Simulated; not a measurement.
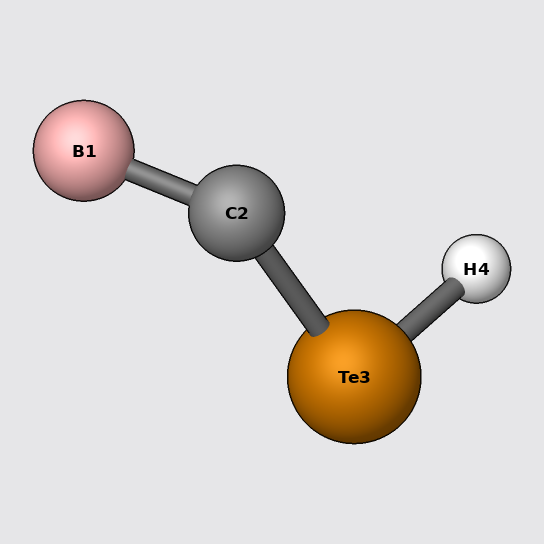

The questions are on Mulliken charges. The computed structure is the end point of a PBE0-D4/def2-TZVP optimisation. No frequency run is at hand to confirm it as a minimum. Properties computed with RKS PBE0-D4/def2-TZVP, core potentials on Te.

Q: Which atom carries the highest charge (most positive or least negative)?

A: Te3 (0.35 e).

Q: And the lowest?

A: C2 (−0.27 e).

Give the Mulliken charges atom by atom.

```
atom  value (e)
  B1      −0.14
  C2      −0.27
 Te3       0.35
  H4       0.06
```

Mulliken values depend strongly on the basis set and can even reverse the polarity of a bond.

Timing: the PBE0-D4/def2-TZVP run behind this (4 atoms in its input) took 15 s of wall time on 2 threads of Arm Neoverse V1. The host was shared, so the time is rough. The program was a development build.
